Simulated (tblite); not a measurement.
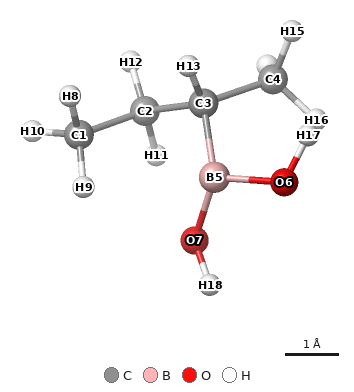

This is the input geometry for a relaxation of C$_{4}$H$_{11}$BO$_{2}$. A ball-and-stick model, seen from a free direction.

Theory: GFN2-xTB geometry optimisation, gas phase (tblite 0.8.0).

```xyz
18

C     1.9420   -0.8640    0.1124
C     1.0975    0.3269    0.5482
C    -0.0469    0.4527   -0.3713
C    -0.9754    1.6128   -0.0547
B    -0.8728   -0.9268   -0.3739
O    -2.2425   -0.7797   -0.9284
O    -0.8050   -1.6971    0.8678
H     2.2004   -0.7063   -0.9547
H     1.4299   -1.8293    0.1808
H     2.8984   -0.8599    0.6742
H     0.7472    0.0708    1.5982
H     1.7727    1.1999    0.5572
H     0.3107    0.5529   -1.4096
H    -0.5872    2.2570    0.7591
H    -1.0873    2.2507   -0.9650
H    -2.0006    1.3003    0.2503
H    -2.3450    0.1031   -1.3751
H    -1.4450   -2.4576    0.8728
```

Question: Where does the relaxation end?

Answer: The atom that moves furthest after the best rigid fit is H17 (1.84 Å). By element the largest moves are H 1.84 Å, O 1.05 Å, C 0.37 Å, B 0.34 Å. Near-neighbour distances that change, for instance: B5–O6 1.485 → 1.363 Å, B5–O7 1.463 → 1.347 Å, C2–C3 1.473 → 1.536 Å, C2–H11 1.136 → 1.091 Å. Bond angles that change, for instance: C3–B5–O6 112.9° → 123.5°, B5–C3–H13 104.1° → 110.2°, B5–O6–H17 110.5° → 116.4°. Among other motions, groups turn about C3–C4 by about 55°. The energy falls by 142.4 kJ/mol in 185 geometry steps.

Final geometry:

```xyz
18

C     1.9417   -0.8301   -0.0656
C     1.1005    0.2967    0.5219
C    -0.1946    0.5256   -0.2721
C    -0.9340    1.7464    0.2902
B    -1.1441   -0.7762   -0.2340
O    -1.5467   -1.4458   -1.3514
O    -1.5800   -1.2299    0.9568
H     2.2226   -0.6025   -1.0924
H     1.3812   -1.7624   -0.0618
H     2.8513   -0.9716    0.5142
H     0.8382    0.0544    1.5526
H     1.6879    1.2189    0.5298
H     0.0905    0.7578   -1.3070
H    -0.2926    2.6260    0.2730
H    -1.8271    1.9571   -0.2941
H    -1.2341    1.5549    1.3167
H    -1.2253   -1.1111   -2.1865
H    -2.1443   -2.0019    0.8982
```

After the run, drawn alike:

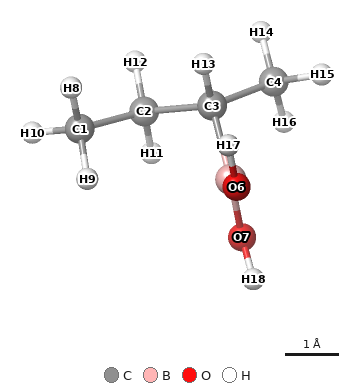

Timing: the GFN2-xTB geometry optimisation behind this (18 atoms in its input) took 1.8 s (wall time) on one thread of Arm Neoverse N1, with a peak memory of 0.18 GiB. The host was shared with other jobs.
